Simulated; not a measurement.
```sh
dft run in.yaml --threads 4 --pin off --events-out ev --progress --plain --max-ram 9574MiB
```

```yaml
crystal:
  periodic: [false, false, false]
  atoms:
    - {symbol: Ga, position_ang: [-0.633565, -0.723166, 0.269296]}
    - {symbol: O, position_ang: [-0.880901, 1.171256, -0.103417]}
    - {symbol: H, position_ang: [-1.115353, -1.541346, -0.985506]}
    - {symbol: H, position_ang: [-1.032936, -0.991527, 1.758545]}
    - {symbol: H, position_ang: [0.263436, 1.028353, -0.183120]}
    - {symbol: N, position_ang: [1.173207, -0.044495, 0.048896]}
    - {symbol: H, position_ang: [-1.286591, 1.456062, -0.929746]}
    - {symbol: H, position_ang: [1.784090, 0.023986, 0.860410]}
    - {symbol: H, position_ang: [1.728712, -0.379023, -0.735259]}
basis:
  gaussian: {orbitals: def2-SVP}
hamiltonian: {xc: pbe0, dispersion: d4}
phonons: {}
scf: {lower_state_search: off}
```

Geometry: start.

Work out the structure from the coordinates.

Formula GaH₆NO. Coordination, clear cases only: 1 O trigonal pyramidal.

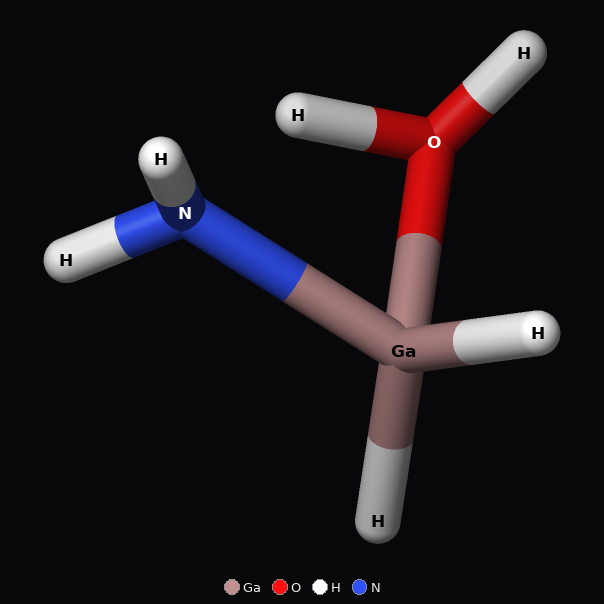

Timing: the PBE0-D4/def2-SVP run behind this (9 atoms in its input) took 40 s on 4 threads of Arm Neoverse V1. The host was shared, and the program was a development build.
